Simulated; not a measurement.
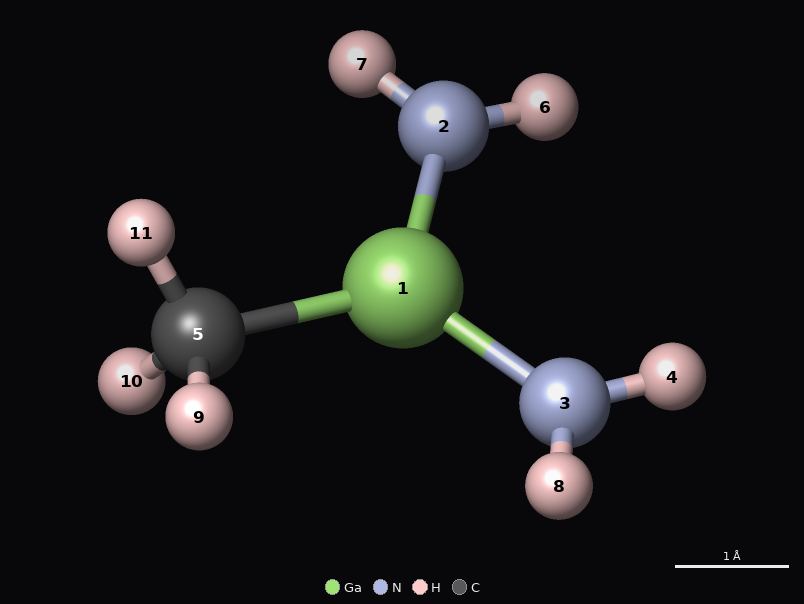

Orthographic view with a scale bar. Computed geometry: PBE0-D4/def2-TZVP optimisation.

Give an XYZ file in the frame of the picture: x to the right, y up, z towards the viewer, origin at the mean of the atomic positions.

```xyz
11
CH7GaN2
Ga   0.17   0.04  -0.05
N    0.53   1.47  -1.12
N    1.61  -0.98   0.41
H    2.56  -0.75   0.20
C   -1.64  -0.37   0.55
H    1.43   1.64  -1.54
H   -0.19   2.02  -1.55
H    1.56  -1.72   1.10
H   -1.64  -1.10   1.37
H   -2.23  -0.79  -0.27
H   -2.15   0.53   0.90
```

Cost: a run of the PBE0-D4/def2-TZVP calculation behind this (11 atoms in its input) took 47 s of wall time on 4 threads of Arm Neoverse V2. The host was shared, so the time is rough. The program was a development build.
